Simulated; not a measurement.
# Nb3OsC2: what a guessed cell relaxes into, part 3 of 3

Where does this trial cell of Nb3OsC2 go when cell and atoms are let free?

DFT PBE, scalar-relativistic, plane waves, PAW.

## (5) Relaxation on the finer mesh

The end of the coarse run is made exact in the group found at a tolerance of 0.06 Å and reduced to its primitive cell.

The input, input.yaml:

```yaml
crystal:
  lattice:
    - [4.2276806579, 0.0, 0.0]
    - [0.0, 4.2276806579, 0.0]
    - [0.0, 0.0, 6.5891003824]
  atoms:
    - { symbol: Nb, position: [0.5, 0.0, 0.5626005693] }
    - { symbol: Nb, position: [0.0, 0.5, 0.5626005693] }
    - { symbol: Nb, position: [0.5, 0.5, 0.211128131] }
    - { symbol: Os, position: [0.5, 0.5, 0.8268278091] }
    - { symbol: C, position: [0.5, 0.5, 0.5171736646] }
    - { symbol: C, position: [0.0, 0.0, 0.4673860666] }
basis:
  ecutwfc: 420
kpoints:
  mp_grid: { grid: [10, 10, 6] }
hamiltonian:
  xc: pbe
scf:
  occupations: { method: gaussian, width: 0.1 }
output:
  forces: true
  stress: true
  eigenvalues: true
  write_density: true
  write_potential: true
  elf: true
  volumetric_format: npy
relax:
  adjacent_minimum: "off"
  f_tol: 0.01
  max_steps: 80
  cell: { stress_tol: 0.05 }
```

Command:

```sh
$ dft run input.yaml --threads 1 --pin off --max-ram 2560MiB --backend cpu --events-out ev --progress --plain --runs-dir out
```

What it wrote:

```text
Warning: RAYON_NUM_THREADS=1 ignored (pool sized by the plan → 1); use --threads N
Engine: dft, x86_64-unknown-linux-gnu
Pseudopotentials: kind: paw
Pseudopotential: Nb, paw, valence charge 13, recommended cutoff 420 eV (normal), Nb.paw
Pseudopotential: Os, paw, valence charge 16, recommended cutoff 420 eV (normal), Os.paw
Pseudopotential: C, paw, valence charge 4, recommended cutoff 420 eV (normal), C.paw
Functional definition: PBE
  parameter kappa = 0.804
  parameter beta = 0.06672455060314922
  exchange = pbe_x(kappa = kappa, mu = beta*pi^2/3)
  correlation = pbe_c(beta = beta)
Crystal: 6 atoms, lattice volume = 117.769 Å³
Basis set: ecut = 420 eV, 2243 PW (Γ), exchange–correlation on 60×60×90 points (8 copies of the dense FFT grid, shifted against one another)
Bands: 38, of which v1, the nominal top of the filled ones, is band 32 counted from 1 (31 counted from 0)
Symmetry: 8 space group operations
Space group: P4mm (ITA 99), of the structure as read, at distance tolerance 4.9e-5 Å
k-points: 84 of 600 (time reversal used)
Non-local potential: Nb, projectors of the file, l = 0: 3, l = 1: 2, l = 2: 2, l = 3: 1
Non-local potential: Os, projectors of the file, l = 0: 3, l = 1: 2, l = 2: 2, l = 3: 1
Non-local potential: C, projectors of the file, l = 0: 2, l = 1: 2, l = 2: 1
PAW form: soft (Blöchl's): semilocal exchange-correlation on the pseudo side does not see the compensation charge
PAW one-centre angular grid: Nb, 590 points (default); XC on 64 Gauss nodes
PAW one-centre angular grid: Os, 590 points (default); XC on 64 Gauss nodes
PAW one-centre angular grid: C, 110 points (default); XC on 64 Gauss nodes
Initial density: superposition of atomic densities (neutral atoms: chi_scale 0, normalization atom), corrected by the library's trained network
Initial wavefunctions: pseudopotential atomic-orbital guess
Functional: x = pbe(κ = 0.804, μ = 0.2195149727645171), c = pbe(β = 0.06672455060314922)
SCF iter   1: F=—  HF=-25537.591439 eV  |F-HF|=—  |Δ(HF+E_count)|=         —  Δρ=1.19e-2  dr2=3.78e-1  ethr=1.77e-3  ⟨swp⟩=6.4  Hψ=11996  notcnv=0
preconditioner: auto → LDOS  [metal: Δε(μ)=0.010 eV  Ē_g=4.946 eV  σ=0.100 eV  W_gap=0.05  n_scr=36 (ndim 8)  ℏωp=19.1 eV  f_vac=0.080  D(μ)=4.01/eV (n_scr^D=36)  β→1.0]
SCF iter   2: F=—  HF=-25537.566246 eV  |F-HF|=—  |Δ(HF+E_count)|=   2.52e-2  Δρ=6.79e-3  dr2=9.06e-2  ethr=6.00e-4  ⟨swp⟩=2.0  Hψ=5498  notcnv=0  defer=104
SCF iter   3: F=—  HF=-25537.553380 eV  |F-HF|=—  |Δ(HF+E_count)|=   1.29e-2  Δρ=1.87e-3  dr2=6.46e-3  ethr=1.44e-4  ⟨swp⟩=2.0  Hψ=4519  notcnv=0  defer=104
SCF iter   4: F=—  HF=-25537.552834 eV  |F-HF|=—  |Δ(HF+E_count)|=   5.46e-4  Δρ=4.91e-4  dr2=5.70e-4  ethr=1.02e-5  ⟨swp⟩=2.0  Hψ=4263  notcnv=0  defer=104
SCF iter   5: F=—  HF=-25537.552910 eV  |F-HF|=—  |Δ(HF+E_count)|=   7.54e-5  Δρ=1.73e-4  dr2=4.93e-5  ethr=9.04e-7  ⟨swp⟩=2.0  Hψ=4033  notcnv=0  defer=104
SCF iter   6: F=—  HF=-25537.552941 eV  |F-HF|=—  |Δ(HF+E_count)|=   3.10e-5  Δρ=3.67e-5  dr2=2.28e-6  ethr=7.82e-8  ⟨swp⟩=2.3  Hψ=4963  notcnv=0  defer=96
SCF iter   7: F=—  HF=-25537.552942 eV  |F-HF|=—  |Δ(HF+E_count)|=   9.51e-7  Δρ=1.39e-5  dr2=4.36e-7  ethr=3.61e-9  ⟨swp⟩=2.4  Hψ=5863  notcnv=0  defer=96
SCF iter   8: F=-25537.552942 eV  HF=-25537.552942 eV  |F-HF|=3.91e-8  |Δ(HF+E_count)|=   4.23e-8  Δρ=5.94e-6  dr2=7.66e-8  ethr=1.59e-10  ⟨swp⟩=14.9  Hψ=24243  notcnv=0
SCF 1 converged in 8 iterations: F = -25537.552942 eV  dr2 = 7.66e-8
relax step   1: F+E_penalty+E_count = -25537.55294154 eV  Δ(F+E_penalty+E_count) = +0.000e0 eV  max|allowed force component| = 1.446e-1 eV/Å  Δτ_max = 0.0000 Å  P = +0.214 GPa  Ω = 117.769 Å³  (8 SCF iters, dr2 threshold 1.00e-7 eV, accepted)
Crystal: 6 atoms, lattice volume = 118.037 Å³
Initial density: handed on by an earlier stage of this run
Initial wavefunctions: those handed on with the density
iter 1 solved again at ethr=1.21e-6 eV; its pass at ethr=3.10e-3 eV (dr2=7.61e-4 eV) is discarded
SCF iter   1: F=—  HF=-25537.554504 eV  |F-HF|=—  |Δ(HF+E_count)|=         —  Δρ=7.17e-4  dr2=6.67e-4  ethr=1.21e-6  ⟨swp⟩=3.1  Hψ=15798  notcnv=0
preconditioner: auto → LDOS  [metal: Δε(μ)=0.018 eV  Ē_g=4.966 eV  σ=0.100 eV  W_gap=0.10  n_scr=36 (ndim 8)  ℏωp=19.0 eV  f_vac=0.076  D(μ)=4.41/eV (n_scr^D=36)  β→1.0]
SCF iter   2: F=—  HF=-25537.554448 eV  |F-HF|=—  |Δ(HF+E_count)|=   5.59e-5  Δρ=3.66e-4  dr2=2.48e-4  ethr=1.06e-6  ⟨swp⟩=2.0  Hψ=5274  notcnv=0
SCF iter   3: F=—  HF=-25537.554421 eV  |F-HF|=—  |Δ(HF+E_count)|=   2.72e-5  Δρ=1.01e-4  dr2=2.18e-5  ethr=3.94e-7  ⟨swp⟩=2.0  Hψ=5202  notcnv=0
SCF iter   4: F=—  HF=-25537.554418 eV  |F-HF|=—  |Δ(HF+E_count)|=   2.60e-6  Δρ=2.53e-5  dr2=9.87e-7  ethr=3.46e-8  ⟨swp⟩=2.0  Hψ=4425  notcnv=0
SCF iter   5: F=-25537.554419 eV  HF=-25537.554419 eV  |F-HF|=5.37e-9  |Δ(HF+E_count)|=   8.65e-8  Δρ=8.24e-6  dr2=1.59e-7  ethr=9.52e-10  ⟨swp⟩=11.2  Hψ=24503  notcnv=0
SCF 2 converged in 5 iterations: F = -25537.554419 eV  dr2 = 1.59e-7
relax step   2: F+E_penalty+E_count = -25537.55441856 eV  Δ(F+E_penalty+E_count) = -1.477e-3 eV  max|allowed force component| = 1.267e-1 eV/Å  Δτ_max = 0.0045 Å  P = -0.050 GPa  Ω = 118.037 Å³  energy of the carried Pulay correction = -1.814e-4 eV  (5 SCF iters, dr2 threshold 6.00e-7 eV, accepted)
Crystal: 6 atoms, lattice volume = 118.182 Å³
Basis set: ecut = 420 eV, 2251 PW (Γ), exchange–correlation on 60×60×90 points (8 copies of the dense FFT grid, shifted against one another)
iter 1 solved again at ethr=6.19e-6 eV; its pass at ethr=3.10e-3 eV (dr2=3.90e-3 eV) is discarded
SCF iter   1: F=—  HF=-25537.556032 eV  |F-HF|=—  |Δ(HF+E_count)|=         —  Δρ=1.42e-3  dr2=3.60e-3  ethr=6.19e-6  ⟨swp⟩=2.3  Hψ=15312  notcnv=0
preconditioner: auto → LDOS  [metal: Δε(μ)=0.031 eV  Ē_g=4.968 eV  σ=0.100 eV  W_gap=0.17  n_scr=36 (ndim 8)  ℏωp=19.0 eV  f_vac=0.077  D(μ)=4.15/eV (n_scr^D=36)  β→1.0]
SCF iter   2: F=—  HF=-25537.555704 eV  |F-HF|=—  |Δ(HF+E_count)|=   3.28e-4  Δρ=5.67e-4  dr2=7.06e-4  ethr=5.71e-6  ⟨swp⟩=2.0  Hψ=4507  notcnv=0
SCF iter   3: F=—  HF=-25537.555592 eV  |F-HF|=—  |Δ(HF+E_count)|=   1.12e-4  Δρ=1.92e-4  dr2=1.05e-4  ethr=1.12e-6  ⟨swp⟩=2.0  Hψ=5279  notcnv=0
SCF iter   4: F=—  HF=-25537.555598 eV  |F-HF|=—  |Δ(HF+E_count)|=   5.99e-6  Δρ=4.79e-5  dr2=3.63e-6  ethr=1.67e-7  ⟨swp⟩=2.0  Hψ=4373  notcnv=0
SCF iter   5: F=-25537.555598 eV  HF=-25537.555599 eV  |F-HF|=2.19e-8  |Δ(HF+E_count)|=   2.05e-7  Δρ=1.53e-5  dr2=5.04e-7  ethr=9.52e-10  ⟨swp⟩=12.0  Hψ=26237  notcnv=0
SCF 3 converged in 5 iterations: F = -25537.555598 eV  dr2 = 5.04e-7
relax step   3: F+E_penalty+E_count = -25537.55559849 eV  Δ(F+E_penalty+E_count) = -1.180e-3 eV  max|allowed force component| = 6.359e-2 eV/Å  Δτ_max = 0.0096 Å  P = +0.036 GPa  Ω = 118.182 Å³  energy of the carried Pulay correction = -2.793e-4 eV  (5 SCF iters, dr2 threshold 6.00e-7 eV, accepted)
Crystal: 6 atoms, lattice volume = 118.318 Å³
iter 1 solved again at ethr=1.50e-6 eV; its pass at ethr=3.10e-3 eV (dr2=9.44e-4 eV) is discarded
SCF iter   1: F=—  HF=-25537.555375 eV  |F-HF|=—  |Δ(HF+E_count)|=         —  Δρ=5.64e-4  dr2=9.53e-4  ethr=1.50e-6  ⟨swp⟩=2.0  Hψ=13038  notcnv=0
preconditioner: auto → LDOS  [metal: Δε(μ)=0.025 eV  Ē_g=4.956 eV  σ=0.100 eV  W_gap=0.14  n_scr=36 (ndim 8)  ℏωp=19.0 eV  f_vac=0.076  D(μ)=4.15/eV (n_scr^D=36)  β→1.0]
SCF iter   2: F=—  HF=-25537.555295 eV  |F-HF|=—  |Δ(HF+E_count)|=   8.01e-5  Δρ=2.53e-4  dr2=1.42e-4  ethr=1.50e-6  ⟨swp⟩=2.0  Hψ=4461  notcnv=0
SCF iter   3: F=—  HF=-25537.555291 eV  |F-HF|=—  |Δ(HF+E_count)|=   4.11e-6  Δρ=7.47e-5  dr2=2.01e-5  ethr=2.25e-7  ⟨swp⟩=2.0  Hψ=4494  notcnv=0
SCF iter   4: F=—  HF=-25537.555289 eV  |F-HF|=—  |Δ(HF+E_count)|=   2.14e-6  Δρ=2.10e-5  dr2=1.12e-6  ethr=3.19e-8  ⟨swp⟩=2.2  Hψ=4464  notcnv=0
SCF iter   5: F=-25537.555289 eV  HF=-25537.555289 eV  |F-HF|=3.37e-8  |Δ(HF+E_count)|=   2.88e-8  Δρ=4.98e-6  dr2=5.95e-8  ethr=4.01e-10  ⟨swp⟩=10.6  Hψ=23261  notcnv=0
SCF 4 converged in 5 iterations: F = -25537.555289 eV  dr2 = 5.95e-8
relax step   4: F+E_penalty+E_count = -25537.55528909 eV  Δ(F+E_penalty+E_count) = +3.094e-4 eV  max|allowed force component| = 9.695e-2 eV/Å  Δτ_max = 0.0035 Å  P = -0.129 GPa  Ω = 118.318 Å³  energy of the carried Pulay correction = -3.714e-4 eV  (5 SCF iters, dr2 threshold 2.53e-7 eV, rejected (line search))
Crystal: 6 atoms, lattice volume = 118.212 Å³
iter 1 solved again at ethr=8.21e-7 eV; its pass at ethr=3.10e-3 eV (dr2=5.17e-4 eV) is discarded
SCF iter   1: F=—  HF=-25537.555738 eV  |F-HF|=—  |Δ(HF+E_count)|=         —  Δρ=4.01e-4  dr2=5.14e-4  ethr=8.21e-7  ⟨swp⟩=2.6  Hψ=14009  notcnv=0
preconditioner: auto → LDOS  [metal: Δε(μ)=0.034 eV  Ē_g=4.964 eV  σ=0.100 eV  W_gap=0.19  n_scr=36 (ndim 8)  ℏωp=19.0 eV  f_vac=0.076  D(μ)=4.15/eV (n_scr^D=36)  β→1.0]
SCF iter   2: F=—  HF=-25537.555700 eV  |F-HF|=—  |Δ(HF+E_count)|=   3.82e-5  Δρ=1.61e-4  dr2=5.22e-5  ethr=8.15e-7  ⟨swp⟩=2.0  Hψ=4437  notcnv=0
SCF iter   3: F=—  HF=-25537.555712 eV  |F-HF|=—  |Δ(HF+E_count)|=   1.27e-5  Δρ=5.25e-5  dr2=1.03e-5  ethr=8.29e-8  ⟨swp⟩=2.0  Hψ=4499  notcnv=0
SCF iter   4: F=—  HF=-25537.555712 eV  |F-HF|=—  |Δ(HF+E_count)|=   4.41e-9  Δρ=1.60e-5  dr2=6.29e-7  ethr=1.63e-8  ⟨swp⟩=2.3  Hψ=4291  notcnv=0
SCF iter   5: F=—  HF=-25537.555702 eV  |F-HF|=—  |Δ(HF+E_count)|=   1.06e-5  Δρ=3.38e-6  dr2=2.36e-8  ethr=9.98e-10  ⟨swp⟩=2.2  Hψ=4351  notcnv=0
SCF iter   6: F=—  HF=-25537.555702 eV  |F-HF|=—  |Δ(HF+E_count)|=   4.62e-9  Δρ=1.12e-6  dr2=2.33e-9  ethr=3.75e-11  ⟨swp⟩=2.0  Hψ=4413  notcnv=0
SCF iter   7: F=—  HF=-25537.555702 eV  |F-HF|=—  |Δ(HF+E_count)|=  1.93e-10  Δρ=2.37e-7  dr2=9.98e-11  ethr=3.69e-12  ⟨swp⟩=2.0  Hψ=4461  notcnv=0
SCF iter   8: F=-25537.555702 eV  HF=-25537.555702 eV  |F-HF|=3.64e-12  |Δ(HF+E_count)|=  1.46e-11  Δρ=9.92e-8  dr2=1.23e-11  ethr=1.00e-12  ⟨swp⟩=7.1  Hψ=15929  notcnv=0
SCF 5 converged in 8 iterations: F = -25537.555702 eV  dr2 = 1.23e-11
relax step   5: F+E_penalty+E_count = -25537.55570174 eV  Δ(F+E_penalty+E_count) = -1.033e-4 eV  max|allowed force component| = 6.880e-3 eV/Å  Δτ_max = 0.0017 Å  P = -0.003 GPa  Ω = 118.212 Å³  energy of the carried Pulay correction = -3.000e-4 eV  (8 SCF iters, accepted)
Initial wavefunctions: pseudopotential atomic-orbital guess (no wavefunctions were taken with the density)
iter 1 solved again at ethr=2.38e-7 eV; its pass at ethr=3.10e-3 eV (dr2=1.50e-4 eV) is discarded
SCF iter   1: F=—  HF=-25537.555952 eV  |F-HF|=—  |Δ(HF+E_count)|=         —  Δρ=4.26e-5  dr2=8.95e-8  ethr=2.38e-7  ⟨swp⟩=4.2  Hψ=22491  notcnv=0
eigensolver tolerance schedule: the retry pair's looser diagonalisation over-reported the residual by 1677.16 of it (diagonalisation noise at 0.15 of the residual, at the tolerance the schedule requests for it); recorded, not acted on — ethr = c·dr2/N_el stays at c = 1.0e-1
preconditioner: auto → LDOS  [metal: Δε(μ)=0.030 eV  Ē_g=4.963 eV  σ=0.100 eV  W_gap=0.17  n_scr=36 (ndim 8)  ℏωp=19.0 eV  f_vac=0.076  D(μ)=4.16/eV (n_scr^D=36)  β→1.0]
SCF iter   2: F=—  HF=-25537.555992 eV  |F-HF|=—  |Δ(HF+E_count)|=   4.03e-5  Δρ=3.57e-6  dr2=1.30e-8  ethr=1.42e-10  ⟨swp⟩=3.0  Hψ=6992  notcnv=0
SCF iter   3: F=—  HF=-25537.555992 eV  |F-HF|=—  |Δ(HF+E_count)|=   1.29e-9  Δρ=1.58e-6  dr2=4.24e-9  ethr=2.07e-11  ⟨swp⟩=2.0  Hψ=4428  notcnv=0
SCF iter   4: F=—  HF=-25537.555992 eV  |F-HF|=—  |Δ(HF+E_count)|=  4.18e-10  Δρ=3.93e-7  dr2=2.50e-10  ethr=6.73e-12  ⟨swp⟩=2.0  Hψ=4245  notcnv=0
SCF iter   5: F=-25537.555992 eV  HF=-25537.555992 eV  |F-HF|=2.18e-11  |Δ(HF+E_count)|=  4.00e-11  Δρ=1.11e-7  dr2=2.51e-11  ethr=1.00e-12  ⟨swp⟩=8.4  Hψ=16701  notcnv=0
SCF 6 converged in 5 iterations: F = -25537.555992 eV  dr2 = 2.51e-11
relax step   6: F+E_penalty+E_count = -25537.55599187 eV  Δ(F+E_penalty+E_count) = -2.901e-4 eV  max|allowed force component| = 7.009e-3 eV/Å  Δτ_max = 0.0000 Å  P = -0.000 GPa  Ω = 118.212 Å³  stress off target by 1.19e-2 GPa  SCF on the basis re-selected at this cell (its energy is not comparable with the rows above)  (5 SCF iters)
basis re-selected at this cell: Δ(F+E_penalty+E_count) = -2.901e-4 eV, ΔP = +0.003 GPa vs the last step (what re-selecting the basis moved, of the pressure what is left beyond the Pulay correction that the steps carried, after the strain that the cell walked since its last selection, with what the two solves' SCF thresholds leave and, on support functions, any second-order correction that the steps lacked; it is no measure of the basis error at this ecutwfc). This SCF's stress stands 1.19e-2 GPa from its target on what of the cell is left free (relax.cell.stress_tol is 5.00e-2 GPa) and its largest allowed force component is 7.01e-3 eV/Å (relax.f_tol is 1.00e-2 eV/Å): within both
SCF converged after 5 iterations
Free energy (F): -25537.555992 eV
Harris-Foulkes:  -25537.555992 eV  (|F-HF|=2.18e-11)
Internal energy: -25537.535194 eV  (E = F + TS)
E sigma→0 (E₀):  -25537.545593 eV
Entropy (-TS):   -0.020798 eV (-3.466 meV/atom)
Fermi energy:    11.162696 eV
--- Per-component energies (eV) ---
  E_band       = -743.700818
  E_kinetic    = 1919.367941
  E_local      = -6270.720461  (includes V_loc(G=0)·N_el)
  E_nonlocal   = 411.015211
  E_hartree    = 2387.836762
  E_xc         = -884.759340
  E_vxc        = -1035.528109  (∫ρ·V_xc dr)
  E_paw        = -18428.987449  (= ΣΔE_a)
  E_vpaw       = -543.509048  (= ΣTr[D̂ρ^β])
  E_aug_tail   = -0.000049  (compensation charges beyond the density's cutoff)
  E_ewald      = -4671.287809
  E_smearing   = -0.020798  (= −TS)
  E_closure    = -0.000000  (closes the sum)
  Σ components = -25537.555992   (vs F -25537.555992, Δ=0.00e0)
--- Forces (eV/Å), atoms counted from 1 ---
  atom   1  Nb     0.00000000    -0.00000000    -0.00092174
  atom   2  Nb    -0.00000000     0.00000000    -0.00092174
  atom   3  Nb    -0.00000000     0.00000000     0.00213118
  atom   4  Os    -0.00000000    -0.00000000     0.00329065
  atom   5  C      0.00000000    -0.00000000    -0.00700913
  atom   6  C      0.00000000    -0.00000000     0.00343030
  max |Σ_I F_I| component: 4.82e-7 eV/Å
--- Stress (GPa, compression-positive) ---
        0.005797      -0.000000      -0.000000
       -0.000000       0.005797       0.000000
       -0.000000       0.000000      -0.011910
  P = ⅓ Tr σ = -0.0001 GPa (-0.001 kbar)
--- Band table (eV; the first three rows and the last of 84) ---
  k-point 0: bands = ["-74.1814", "-44.2694", "-43.7623", "-43.6186", "-33.9003", "-33.5640", "-33.5640", "-20.4062", "-20.4062", "-20.3917", "-20.2221", "-20.2221", "-19.7088", "-19.6341", "-19.6341", "-19.6014", "-1.6709", "0.4351", "6.6178", "7.3034", "7.3034", "7.5334", "7.9720", "8.2657", "8.2657", "8.3552", "8.9700", "9.7553", "10.3335", "10.3335", "10.7273", "11.1429", "11.9925", "12.1202", "12.1660", "12.1660", "13.4396", "13.9748"]
  k-point 1: bands = ["-74.1814", "-44.2695", "-43.7622", "-43.6186", "-33.9003", "-33.5640", "-33.5640", "-20.4070", "-20.4070", "-20.3896", "-20.2213", "-20.2213", "-19.7116", "-19.6341", "-19.6341", "-19.6014", "-1.6288", "0.4365", "6.2244", "7.2992", "7.2992", "7.5588", "7.9769", "8.2566", "8.2938", "8.2938", "9.0238", "10.2530", "10.2530", "10.3679", "10.6236", "11.0892", "11.9199", "12.1775", "12.2290", "12.2290", "13.4336", "14.0871"]
  k-point 2: bands = ["-74.1814", "-44.2696", "-43.7621", "-43.6186", "-33.9003", "-33.5640", "-33.5640", "-20.4087", "-20.4087", "-20.3854", "-20.2196", "-20.2196", "-19.7173", "-19.6339", "-19.6339", "-19.6014", "-1.5411", "0.4394", "5.6116", "7.2911", "7.2911", "7.6451", "7.9868", "8.1254", "8.3538", "8.3538", "9.1530", "10.0991", "10.0991", "10.4000", "10.9954", "11.1261", "12.1018", "12.2786", "12.3437", "12.3437", "13.4244", "14.1055"]
  k-point 83: bands = ["-74.1813", "-44.2673", "-43.6906", "-43.6906", "-33.9066", "-33.5635", "-33.5635", "-20.6617", "-20.3871", "-20.3871", "-20.3226", "-20.1588", "-19.6571", "-19.6571", "-19.5851", "-19.5043", "0.8737", "2.0582", "4.5353", "4.5353", "4.6999", "7.3155", "7.3155", "7.8760", "9.1626", "9.1626", "9.5195", "9.9223", "10.4427", "10.8134", "10.8134", "11.7114", "12.1724", "12.3440", "12.5929", "12.5929", "13.4501", "13.6441"]
--- Relaxed structure (5 steps of the walk, 4 accepted, 1 SCFs on fresh bases) ---
  F+E_penalty+E_count = -25537.55599187 eV   max|allowed force component| = 7.009e-3 eV/Å   (the final SCF, on the basis selected at the relaxed cell)
  cell:  # Å, volume = 118.2124 Å³
    - [4.222873713159179, 0.0, 9.96667782251387e-33]
    - [0.0, 4.222873713159179, 0.0]
    - [1.5533680513183433e-32, 0.0, 6.628980713650422]
  atoms:
    - { symbol: Nb, position: [0.5, 0.0, 0.5637334578186731] }
    - { symbol: Nb, position: [-3.6444189620393844e-34, 0.5, 0.5637334578186731] }
    - { symbol: Nb, position: [0.5, 0.5, 0.21289201431200822] }
    - { symbol: Os, position: [0.5, 0.5, 0.824886601609798] }
    - { symbol: C, position: [0.5, 0.5, 0.5151394874309686] }
    - { symbol: C, position: [3.7013630083212477e-34, 0.0, 0.46733179090987903] }
```

It took 6.7 min on 1 thread of Intel Xeon at 2.50GHz (Skylake/Cascade Lake), shared host; peak memory 0.59 GiB.

The steps of the relaxation:

```csv
step,E - E(step 1) (eV/cell),largest force component (eV/Å),pressure (GPa),volume (Å³)
1,0.0000,0.1446,0.21,117.77
2,-0.0015,0.1267,-0.05,118.04
3,-0.0027,0.0636,0.04,118.18
4,-0.0023,0.0970,-0.13,118.32
5,-0.0028,0.0069,0.00,118.21
6,-0.0031,0.0070,0.00,118.21
```

Step 1 is the start. Step 6 repeats the geometry before it on a plane-wave basis chosen anew for that cell, so its energy need not be comparable with the rows above. Step 4 was tried and not accepted.

|  | before | after | change |
| --- | --- | --- | --- |
| a (Å) | 4.228 | 4.223 | -0.1 % |
| b (Å) | 4.228 | 4.223 | -0.1 % |
| c (Å) | 6.589 | 6.629 | +0.6 % |
| volume (Å³/atom) | 19.63 | 19.70 | +0.4 % |
| shortest distance (Å) | 2.017 | 2.004 | -0.6 % |
| space group (0.01 Å) | P4mm | P4mm | same |

The run keeps the 8 symmetry operations of the start, so it could not have lowered the symmetry.

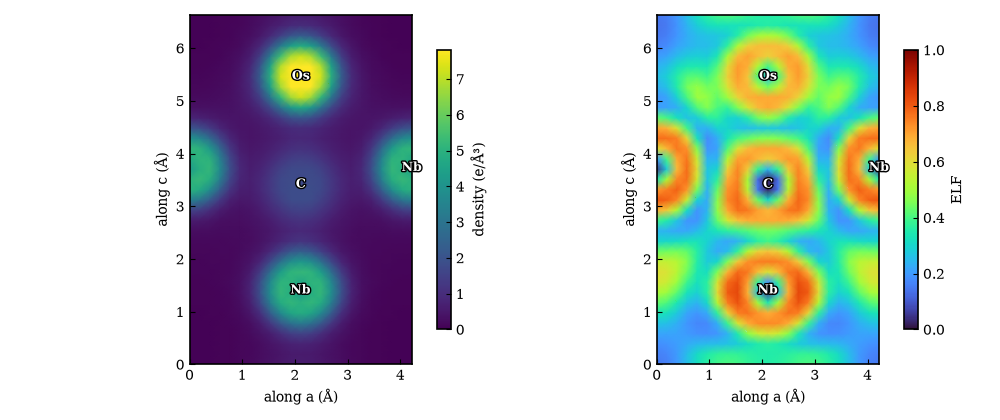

Density (left) and ELF (right) in a lattice plane of the grid's cell (edges 4.22 and 6.63 Å, at 0.500 of the third edge), which holds Nb and Os and C. Only atoms in the plane are labelled. Both are smooth fields of the valence electrons: close to the nuclei they are not physical.

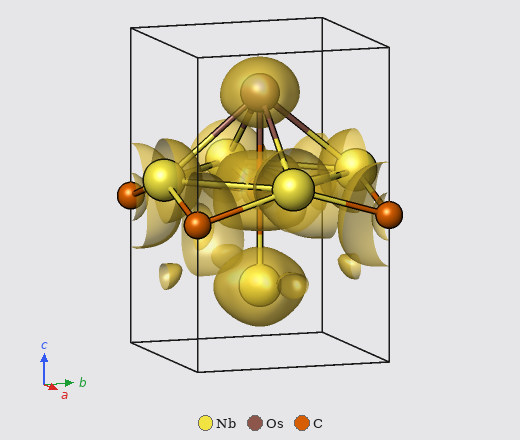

Surface of ELF = 0.54, drawn in one cell.

Outside the cores ELF peaks at 0.83 beside C, off the lines to its neighbours, 0.7 Å from C; 0.60 between the atoms, 2.0 Å from Nb; 0.50 beside Os, off the lines to its neighbours, 1.5 Å from Os.

## (6) Results

What follows sums up all 3 parts. Changes of volume or cell count from the first structure of part 1.

| quantity | value |
| --- | --- |
| symmetry at the end (tolerance 0.05 Å) | space group P4mm (No. 99) |
| conventional cell | a = 4.223 Å, b = 4.223 Å, c = 6.629 Å, α = 90.00°, β = 90.00°, γ = 90.00° |
| volume | 19.70 Å³/atom |
| energy over the elements | +0.96 eV/atom |
| gap on the mesh | none (metal) |

**Reading.** The space group P4mm (No. 99) is kept, and the volume per atom grows by 40.7 % from the first guess. The formation energy is positive, so the separate elements lie lower. No finished test with a distortion of lower symmetry is shown, so the end may be a saddle point. The runs treat Os without spin-orbit coupling. Where forces pass 15 eV/Å atoms stand far too close, the PAW spheres overlap strongly and those numbers are rough. Other magnetic orders were not searched.
